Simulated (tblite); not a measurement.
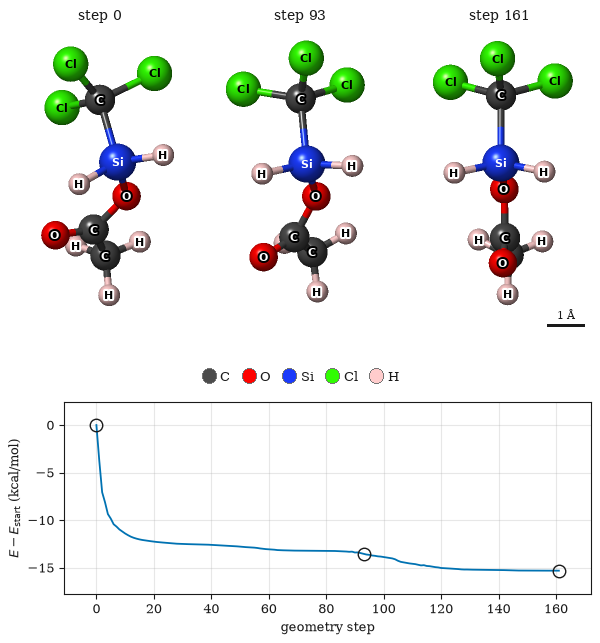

Frames of a relaxation of C3H5Cl3O2Si, marked on the history of the run. A ball-and-stick model, seen from a free direction.

These are results of tblite, GFN2-xTB geometry optimisation, gas phase, not measurements. 

Question: Describe the path.

Answer: An O atom moves most after the best rigid fit: 1.59 Å. Largest moves by element: O 1.59 Å, Cl 0.83 Å, H 0.83 Å, Si 0.49 Å, C 0.43 Å. Among the contacts that change: O–Si 1.750 → 1.641 Å, C–O 1.249 → 1.198 Å, C–Si 1.886 → 1.930 Å, C–H 1.127 → 1.088 Å. Among the angles between lasting bonds that change: C–C–O 118.1° → 112.4°, Si–C–Cl 105.7° → 110.8°, Cl–C–Cl 113.5° → 108.6°. Among other motions, groups turn about O–Si by about 80°, C–C by about 65°. Over 161 geometry steps the energy falls by 15.3 kcal/mol. From step 0 to 93: a Cl atom moves most (0.99 Å), energy −13.5 kcal/mol. From step 93 to 161: an O atom moves most (1.15 Å), energy −1.77 kcal/mol.

```
step  E − E(0), kcal/mol
   0                0.00
   1               -3.74
   2               -7.07
   3               -8.12
   4               -9.36
   5               -9.83
   6              -10.43
   7              -10.67
   8              -10.97
   9              -11.18
  10              -11.40
  18              -12.17
  26              -12.42
  34              -12.53
  42              -12.62
  50              -12.78
  58              -13.01
  66              -13.18
  74              -13.21
  82              -13.23
  89              -13.31
  97              -13.75
 105              -14.27
 113              -14.75
 121              -15.04
 129              -15.19
 137              -15.22
 145              -15.28
 153              -15.30
 161              -15.31
```

Run time: the GFN2-xTB geometry optimisation behind this (14 atoms in its input) needed 1.5 s (wall time) on one thread of Arm Neoverse V2, with a peak memory of 0.18 GiB. The host was shared with other jobs, which can slow a run.
